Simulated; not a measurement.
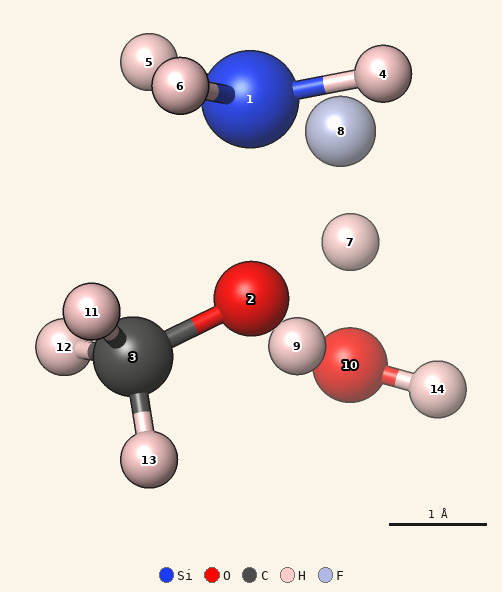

Fig. 1: The input geometry (ball-and-stick view, seen at a tilt; atoms are numbered from 1 in the order of the input). Bond lengths as drawn: C–H 1.09 Å, C–O 1.39 Å, H–O 0.96 Å and H–Si 1.45 to 1.49 Å.

Run report: CH9FO2Si, geometry relaxation (part 1 of 2)

System: CH9FO2Si.
Method: RKS B3LYP-D4/def2-SVP.

The input holds or restrains some coordinates. It belongs to a series of runs on one base structure; here: pulled along the bonds that form and break, towards end B. Figures and captions count atoms from 1; the log counts them from 0 in places.

### The input
```yaml
crystal:
  periodic: [false, false, false]
  atoms:
    - { symbol: Si, position_ang: [-0.5837, -0.2857, 1.5269] }
    - { symbol: O, position_ang: [0.6603, -0.2706, -0.1196] }
    - { symbol: C, position_ang: [0.5901, -1.3881, -0.9495] }
    - { symbol: H, position_ang: [0.213, 0.5392, 2.4187] }
    - { symbol: H, position_ang: [-1.9427, -0.5452, 1.0714] }
    - { symbol: H, position_ang: [-0.1435, -1.6554, 1.9083] }
    - { symbol: H, position_ang: [-0.6755, 1.8922, -0.1824] }
    - { symbol: F, position_ang: [-1.1125, 1.5349, 0.8798] }
    - { symbol: H, position_ang: [0.4385, 0.7879, -0.7964] }
    - { symbol: O, position_ang: [0.05, 1.9242, -1.2254] }
    - { symbol: H, position_ang: [0.7202, -2.2921, -0.354] }
    - { symbol: H, position_ang: [-0.3699, -1.4431, -1.4704] }
    - { symbol: H, position_ang: [1.3938, -1.3306, -1.6879] }
    - { symbol: H, position_ang: [0.7619, 2.5322, -1.0196] }
basis:
  gaussian: { orbitals: def2-SVP }
hamiltonian:
  xc: b3lyp
  dispersion: d4
relax:
  f_tol: 0.15
  max_steps: 25
  restrain:
    - { distance: [0, 7], at: 1.68, k: 30.0 }
    - { distance: [6, 9], at: 0.97, k: 30.0 }
    - { distance: [8, 1], at: 0.97, k: 30.0 }
    - { distance: [0, 1], at: 3.07, k: 30.0 }
    - { distance: [6, 7], at: 2.18, k: 30.0 }
    - { distance: [8, 9], at: 2.27, k: 30.0 }
```

Hardware: 4 threads of an Arm (aarch64) CPU, shared host.

Command:
```bash
dft run input.yaml --threads 4 --pin off --max-ram 5120MiB --backend cpu --events-out ev --progress --plain --runs-dir out
```

### What the program printed
```
The last accepted step is kept in [file] (removed where the run ends without a failure and the disk answers)
Engine: dft, aarch64-unknown-linux-gnu
Functional definition: B3LYP
  parameter a0 = 0.2
  parameter ax = 0.72
  parameter ac = 0.81
  exchange = (1 - a0 - ax)*slater_x + ax*b88_x + a0*exact_x
  correlation = (1 - ac)*vwn_rpa_c + ac*lyp_c
1258 factors; integrals over basis functions are off by at most 4.6e-4 eV
mean field evaluation 1: about -15856.6083 eV, gradient 6.3e1 eV
mean field evaluation 2: about -15849.1825 eV, gradient 9.0e1 eV
mean field evaluation 4: about -15863.8513 eV, gradient 4.2e0 eV
mean field evaluation 8: about -15863.8985 eV, gradient 7.6e-2 eV
mean field -15863.89852998 eV, -582.9875180400 hartree, gradient 3.1e-5 eV, S^2 0.000000; 0 other end points of the search recorded, 0 dependent functions left out
the calculation of the forces begins
reference -15863.89879177 eV, -582.9875276607 hartree; 27, 27 occupied and 92, 92 virtual orbitals, 1258 factors
relax step   1: F+E_penalty+E_count = -15864.27124615 eV  Δ(F+E_penalty+E_count) = +0.000e0 eV  max|allowed force component| = 2.506e0 eV/Å  E_restraint = 48.68466181 eV  max|allowed force component, restraints' pulls added| = 3.399e1 eV/Å  Δτ_max = 0.0000 Å  (25 SCF iters, accepted)
  distance Si 0 - F 7 = 2.0032 Å
  distance H 6 - O 9 = 1.2709 Å
  distance H 8 - O 1 = 1.2758 Å
  distance Si 0 - O 1 = 2.0637 Å
  distance H 6 - F 7 = 1.2029 Å
  distance H 8 - O 9 = 1.2752 Å
these checks for a lower state are left out or cut short: starts, cluster_reference, orbital_swaps, neighbouring_geometries, increment
1258 factors; integrals over basis functions are off by at most 5.9e-4 eV
mean field evaluation 16: about -15860.8048 eV, gradient 2.6e1 eV
mean field -15863.31150498 eV, -582.9659452692 hartree, gradient 8.0e-6 eV, S^2 0.000000; 0 other end points of the search recorded, 0 dependent functions left out
[... from here on the field's lines of each further geometry are left out, up to the last ...]
relax step   2: F+E_penalty+E_count = -15863.66613460 eV  Δ(F+E_penalty+E_count) = +6.051e-1 eV  max|allowed force component| = 2.690e0 eV/Å  E_restraint = 18.46896259 eV  max|allowed force component, restraints' pulls added| = 2.175e1 eV/Å  Δτ_max = 0.1971 Å  (34 SCF iters, accepted)
relax step   3: F+E_penalty+E_count = -15862.93012196 eV  Δ(F+E_penalty+E_count) = +7.360e-1 eV  max|allowed force component| = 5.524e0 eV/Å  E_restraint = 4.15304675 eV  max|allowed force component, restraints' pulls added| = 8.588e0 eV/Å  Δτ_max = 0.1947 Å  (33 SCF iters, accepted)
relax step   4: F+E_penalty+E_count = -15863.09719795 eV  Δ(F+E_penalty+E_count) = -1.671e-1 eV  max|allowed force component| = 2.814e0 eV/Å  E_restraint = 0.37573988 eV  max|allowed force component, restraints' pulls added| = 2.567e0 eV/Å  Δτ_max = 0.1949 Å  (29 SCF iters, accepted)
relax step   5: F+E_penalty+E_count = -15863.72555401 eV  Δ(F+E_penalty+E_count) = -6.284e-1 eV  max|allowed force component| = 1.175e0 eV/Å  E_restraint = 0.05404413 eV  max|allowed force component, restraints' pulls added| = 9.985e-1 eV/Å  Δτ_max = 0.1978 Å  (29 SCF iters, accepted)
relax step   6: F+E_penalty+E_count = -15864.27795715 eV  Δ(F+E_penalty+E_count) = -5.524e-1 eV  max|allowed force component| = 1.073e0 eV/Å  E_restraint = 0.01530926 eV  max|allowed force component, restraints' pulls added| = 1.073e0 eV/Å  Δτ_max = 0.2000 Å  (28 SCF iters, accepted)
relax step   7: F+E_penalty+E_count = -15864.86609282 eV  Δ(F+E_penalty+E_count) = -5.881e-1 eV  max|allowed force component| = 9.358e-1 eV/Å  E_restraint = 0.00859618 eV  max|allowed force component, restraints' pulls added| = 1.100e0 eV/Å  Δτ_max = 0.1951 Å  (28 SCF iters, accepted)
relax step   8: F+E_penalty+E_count = -15865.32844582 eV  Δ(F+E_penalty+E_count) = -4.624e-1 eV  max|allowed force component| = 6.735e-1 eV/Å  E_restraint = 0.00409808 eV  max|allowed force component, restraints' pulls added| = 6.325e-1 eV/Å  Δτ_max = 0.1950 Å  (27 SCF iters, accepted)
relax step   9: F+E_penalty+E_count = -15865.54971798 eV  Δ(F+E_penalty+E_count) = -2.213e-1 eV  max|allowed force component| = 4.046e-1 eV/Å  E_restraint = 0.00750870 eV  max|allowed force component, restraints' pulls added| = 3.768e-1 eV/Å  Δτ_max = 0.1949 Å  (26 SCF iters, accepted)
relax step  10: F+E_penalty+E_count = -15865.57916316 eV  Δ(F+E_penalty+E_count) = -2.945e-2 eV  max|allowed force component| = 6.390e-1 eV/Å  E_restraint = 0.00449249 eV  max|allowed force component, restraints' pulls added| = 5.129e-1 eV/Å  Δτ_max = 0.1999 Å  (26 SCF iters, accepted)
relax step  11: F+E_penalty+E_count = -15865.60096215 eV  Δ(F+E_penalty+E_count) = -2.180e-2 eV  max|allowed force component| = 4.892e-1 eV/Å  E_restraint = 0.00691373 eV  max|allowed force component, restraints' pulls added| = 5.325e-1 eV/Å  Δτ_max = 0.1286 Å  (25 SCF iters, accepted)
relax step  12: F+E_penalty+E_count = -15865.61943269 eV  Δ(F+E_penalty+E_count) = -1.847e-2 eV  max|allowed force component| = 7.514e-1 eV/Å  E_restraint = 0.00776457 eV  max|allowed force component, restraints' pulls added| = 9.607e-1 eV/Å  Δτ_max = 0.1706 Å  (25 SCF iters, accepted)
relax step  13: F+E_penalty+E_count = -15865.65252553 eV  Δ(F+E_penalty+E_count) = -3.309e-2 eV  max|allowed force component| = 8.866e-1 eV/Å  E_restraint = 0.00693380 eV  max|allowed force component, restraints' pulls added| = 1.090e0 eV/Å  Δτ_max = 0.1970 Å  (26 SCF iters, accepted)
relax step  14: F+E_penalty+E_count = -15865.70967719 eV  Δ(F+E_penalty+E_count) = -5.715e-2 eV  max|allowed force component| = 6.575e-1 eV/Å  E_restraint = 0.00569154 eV  max|allowed force component, restraints' pulls added| = 6.654e-1 eV/Å  Δτ_max = 0.1914 Å  (25 SCF iters, accepted)
relax step  15: F+E_penalty+E_count = -15865.75796956 eV  Δ(F+E_penalty+E_count) = -4.829e-2 eV  max|allowed force component| = 4.164e-1 eV/Å  E_restraint = 0.00356125 eV  max|allowed force component, restraints' pulls added| = 3.016e-1 eV/Å  Δτ_max = 0.1928 Å  (26 SCF iters, accepted)
relax step  16: F+E_penalty+E_count = -15865.78092646 eV  Δ(F+E_penalty+E_count) = -2.296e-2 eV  max|allowed force component| = 4.594e-1 eV/Å  E_restraint = 0.00700091 eV  max|allowed force component, restraints' pulls added| = 2.178e-1 eV/Å  Δτ_max = 0.2000 Å  (26 SCF iters, accepted)
relax step  17: F+E_penalty+E_count = -15865.78247743 eV  Δ(F+E_penalty+E_count) = -1.551e-3 eV  max|allowed force component| = 6.047e-1 eV/Å  E_restraint = 0.00834601 eV  max|allowed force component, restraints' pulls added| = 2.388e-1 eV/Å  Δτ_max = 0.1077 Å  (24 SCF iters, accepted)
relax step  18: F+E_penalty+E_count = -15865.78389056 eV  Δ(F+E_penalty+E_count) = -1.413e-3 eV  max|allowed force component| = 4.911e-1 eV/Å  E_restraint = 0.00669290 eV  max|allowed force component, restraints' pulls added| = 1.719e-1 eV/Å  Δτ_max = 0.0839 Å  (24 SCF iters, accepted)
the calculation of the forces begins
reference -15865.48069833 eV, -583.0456616545 hartree; 27, 27 occupied and 92, 92 virtual orbitals, 1258 factors
relax step  19: F+E_penalty+E_count = -15865.78593507 eV  Δ(F+E_penalty+E_count) = -2.045e-3 eV  max|allowed force component| = 4.866e-1 eV/Å  E_restraint = 0.00678530 eV  max|allowed force component, restraints' pulls added| = 5.311e-2 eV/Å  Δτ_max = 0.0999 Å  (23 SCF iters, accepted)
```

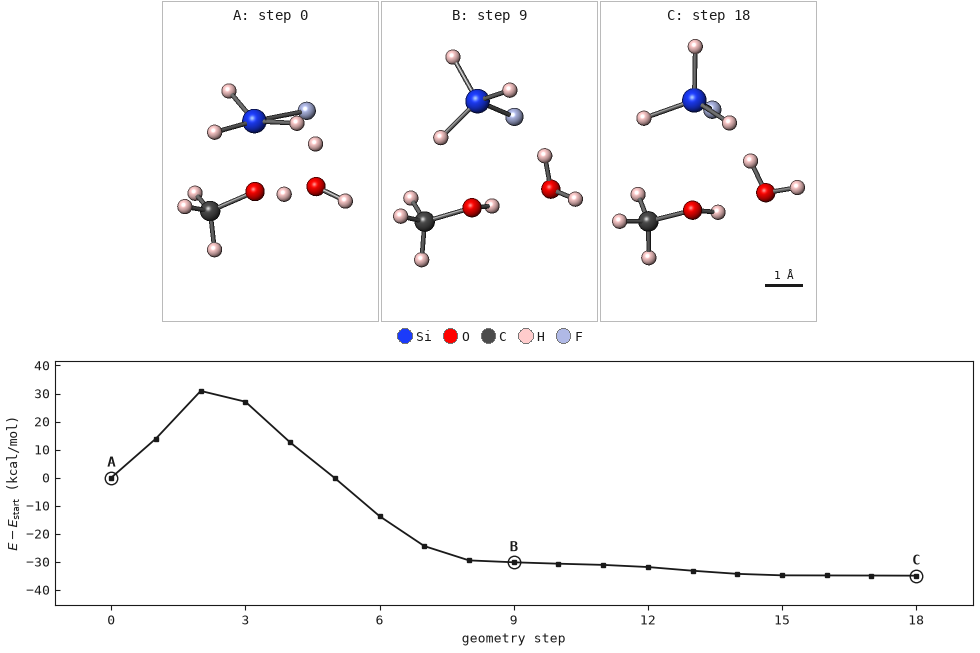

Fig. 2: Frames of the restrained relaxation (ball-and-stick view, seen at a tilt) above the curves, on which the letters mark them (the first geometry is step 0 here and step 1 in the log).

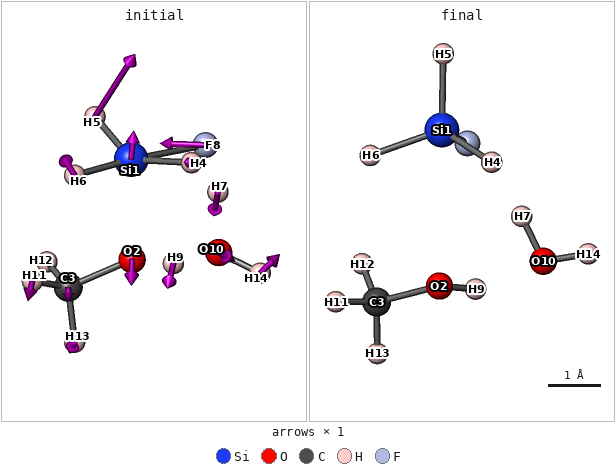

Fig. 3: Before (left) and after (right) the restrained relaxation, at one scale (ball-and-stick view, seen at a tilt). The pink arrows give the displacements, at true length. The largest move after the best rigid fit is that of H5, 1.88 Å. By element the largest moves are H 1.88 Å, F 0.91 Å, O 0.58 Å, Si 0.58 Å, C 0.29 Å. Distances before and after: Si1–F8 2.003 → 1.663 Å, O2–H9 1.276 → 0.969 Å, H7–O10 1.271 → 0.970 Å, Si1–H5 1.457 → 1.491 Å. New bonds form: H7–O10 (1.27 → 0.97 Å), O2–H9 (1.28 → 0.97 Å). Among the angles that change: H6–Si1–F8 175.7° → 109.2°, H4–Si1–H5 143.6° → 109.5°, H4–Si1–F8 80.0° → 109.6°. Over 18 geometry steps the energy falls by 34.9 kcal/mol. The largest force component goes from 2.5 to 0.49 eV/Å. (Atoms are counted from 1 in the order of the input.)

```
  distance Si 0 - F 7 = 1.6630 Å
  distance H 6 - O 9 = 0.9696 Å
  distance H 8 - O 1 = 0.9691 Å
  distance Si 0 - O 1 = 3.0647 Å
  distance H 6 - F 7 = 2.1751 Å
  distance H 8 - O 9 = 2.2594 Å
1258 factors; integrals over basis functions are off by at most 6.2e-4 eV
mean field -15865.48041848 eV, -583.0456513703 hartree, gradient 7.5e-5 eV, S^2 0.000000; 1 other end points of the search recorded, 0 dependent functions left out
the calculation of the forces begins
reference -15865.48069833 eV, -583.0456616545 hartree; 27, 27 occupied and 92, 92 virtual orbitals, 1258 factors
Total energy: -15865.78621492 eV, -583.0568891821 hartree
Atom 0 at    -1.054437    -0.204827     1.877061 Å, force    -0.014079     0.280716    -0.486574 eV/Å
Atom 1 at     1.220725    -0.433189    -0.163546 Å, force    -0.110060     0.032607     0.087217 eV/Å
Atom 2 at     0.842356    -1.403425    -1.113495 Å, force     0.025057    -0.025730     0.011630 eV/Å
Atom 3 at     0.178471     0.324481     2.508524 Å, force    -0.017026    -0.004506    -0.016602 eV/Å
Atom 4 at    -2.196064    -0.071190     2.826297 Å, force     0.002375    -0.003190    -0.009655 eV/Å
Atom 5 at    -0.939107    -1.616585     1.437049 Å, force     0.002532     0.026410     0.010961 eV/Å
Atom 6 at    -0.621292     1.989351    -0.996945 Å, force    -0.032600    -0.083512     0.097761 eV/Å
Atom 7 at    -1.464572     0.743459     0.573901 Å, force     0.198009    -0.220539     0.300490 eV/Å
Atom 8 at     1.134177     0.435822    -0.583700 Å, force    -0.139984     0.253623    -0.103671 eV/Å
Atom 9 at     0.187292     2.305043    -1.428974 Å, force     0.114762    -0.256435     0.129766 eV/Å
Atom 10 at     0.996440    -2.396033    -0.662102 Å, force     0.042343    -0.003457    -0.021693 eV/Å
Atom 11 at    -0.224892    -1.334517    -1.395594 Å, force    -0.053114     0.048398    -0.029003 eV/Å
Atom 12 at     1.447298    -1.346856    -2.039253 Å, force    -0.010370    -0.032004     0.027700 eV/Å
Atom 13 at     0.493603     3.008266    -0.839325 Å, force    -0.007846    -0.012379     0.001673 eV/Å
Dipole moment:    -0.106448     0.060100     0.208234 e Å
```

### Trajectory as extended XYZ (Å, eV, eV/Å), 19 frames, from step=1 to step=19
```
14
Properties=species:S:1:pos:R:3:forces:R:3 step=1 energy=-15864.27125
Si   -0.5837   -0.2857    1.5269    1.9701   0.3127  -2.5062
O     0.6603   -0.2706   -0.1196   -1.7070   1.6875   1.4994
C     0.5901   -1.3881   -0.9495    0.0367  -0.2936  -0.1516
H     0.2130    0.5392    2.4187   -0.0969   0.2818   0.7992
H    -1.9427   -0.5452    1.0714   -0.6805  -0.0820   0.1996
H    -0.1435   -1.6554    1.9083    0.1453  -0.3884   0.0412
H    -0.6755    1.8922   -0.1824    0.7366  -0.1018  -0.6974
F    -1.1125    1.5349    0.8798    0.3056   0.2496  -0.8192
H     0.4385    0.7879   -0.7964   -0.0168   0.4259   0.1755
O     0.0500    1.9242   -1.2254   -1.0455  -1.7728   1.7622
H     0.7202   -2.2921   -0.3540    0.0648  -0.4192   0.1100
H    -0.3699   -1.4431   -1.4704   -0.3327  -0.1363  -0.2882
H     1.3938   -1.3306   -1.6879    0.2245  -0.0821  -0.2758
H     0.7619    2.5322   -1.0196    0.3959   0.3189   0.1514
14
Properties=species:S:1:pos:R:3:forces:R:3 step=2 energy=-15863.66613
Si   -0.7050   -0.2501    1.6781    1.5895   1.1134  -2.2775
O     0.7999   -0.2583   -0.2510   -1.8351   2.6899   2.1971
C     0.6013   -1.4098   -0.9797    0.3330  -0.1981  -0.9977
H     0.2088    0.5559    2.4535    0.1981   0.1778   1.3339
H    -1.9812   -0.5464    1.0800   -1.2004  -0.5505   0.2417
H    -0.1500   -1.6509    1.9134   -0.0359   0.1479  -0.1329
H    -0.6051    1.9481   -0.3393    1.4562   0.7109  -2.2017
F    -1.1528    1.4353    1.0325    0.5200  -0.6816  -0.3430
H     0.4988    0.6243   -0.7592    0.4858  -1.3589   0.3581
O    -0.0315    2.0828   -1.2696   -1.4763  -1.1884   2.4948
H     0.7235   -2.2982   -0.3526    0.0603  -0.0926   0.1588
H    -0.3759   -1.4442   -1.4765   -0.2440  -0.1133  -0.1674
H     1.4005   -1.3505   -1.7116    0.2187  -0.8795  -0.9037
H     0.7689    2.5618   -1.0181   -0.0699   0.2229   0.2393
14
Properties=species:S:1:pos:R:3:forces:R:3 step=3 energy=-15862.93012
Si   -0.8090   -0.2142    1.7975    1.9991   0.1293  -1.8088
O     0.9032   -0.2542   -0.3358    0.9542  -2.8573   5.5239
C     0.6101   -1.4179   -1.0017    0.5329  -0.4272  -1.0368
H     0.2147    0.5572    2.4805    0.2881   0.0258   1.6482
H    -2.0076   -0.5608    1.0842   -1.5398  -0.8703   0.3054
H    -0.1534   -1.6391    1.9086   -0.3451   0.6240  -0.0836
H    -0.5476    2.0387   -0.5018   -1.3938  -0.2519   2.2780
F    -1.1939    1.3438    1.1753    0.2350   0.1666  -0.6012
H     0.5764    0.4698   -0.7340   -2.0837   4.5036  -2.9510
O    -0.1075    2.2263   -1.2997    1.9211   0.2615  -1.8551
H     0.7244   -2.2952   -0.3500    0.0488   0.0864   0.0824
H    -0.3797   -1.4447   -1.4776   -0.1885   0.0314  -0.0643
H     1.4039   -1.3731   -1.7336    0.1766  -1.3740  -1.2916
H     0.7662    2.5632   -1.0120   -0.6051  -0.0480  -0.1454
14
Properties=species:S:1:pos:R:3:forces:R:3 step=4 energy=-15863.09720
Si   -0.8667   -0.2042    1.8818    1.6984  -0.2732  -1.5481
O     1.0387   -0.3017   -0.3708   -0.1731  -0.0156   2.8141
C     0.6541   -1.4517   -1.0400    0.3554  -0.3090  -0.6794
H     0.1946    0.5342    2.6039   -0.1720  -0.1684   1.4175
H    -2.0812   -0.6126    1.1573   -1.0622  -0.6067   0.7171
H    -0.1796   -1.6078    1.9136   -0.2385   0.5620  -0.1455
H    -0.5801    2.1320   -0.5858   -0.9002  -0.1744   1.1575
F    -1.2351    1.3131    1.2591    0.2938   0.4773  -0.8855
H     0.6367    0.4435   -0.7669   -0.7867   1.6741  -1.1302
O    -0.1316    2.4038   -1.3766    1.6166  -0.0887  -0.4315
H     0.7332   -2.3090   -0.3577    0.0928  -0.0989  -0.0712
H    -0.3697   -1.4358   -1.4652    0.1262   0.1025   0.0412
H     1.4125   -1.4838   -1.8216   -0.1223  -1.1689  -0.8802
H     0.7743    2.5799   -1.0310   -0.7281   0.0878  -0.3760
```

Run time: the B3LYP-D4/def2-SVP relaxation behind this (14 atoms in its input) took 59 s of wall time on 4 threads (processor not recorded). The program was a development build.
